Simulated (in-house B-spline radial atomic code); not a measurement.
The selenium ion Se⁴⁺; electrons: [Ar] 3d9 4s2 4f1 (high spin). Method: non-relativistic Hartree-Fock, spin-polarised, average of configuration, point nucleus, basis-set limit; computed with an in-house B-spline radial code.

Wanted: the radial probability densities P² of 3d up and 4f up.

3d up: outer maximum at 0.447 bohr, ⟨r⟩ = 0.594 bohr, 0 nodes, eigenvalue −145.8 eV; 4f up: outer maximum at 2.98 bohr, ⟨r⟩ = 3.37 bohr, 0 nodes, eigenvalue −22.0 eV.

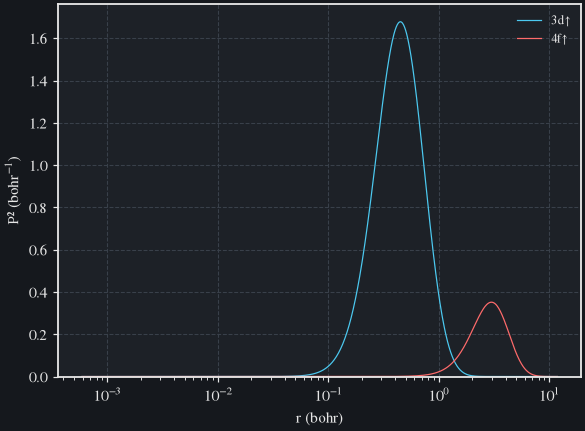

Cost: the run behind this took 0.3 s of wall time on one thread (processor not recorded).
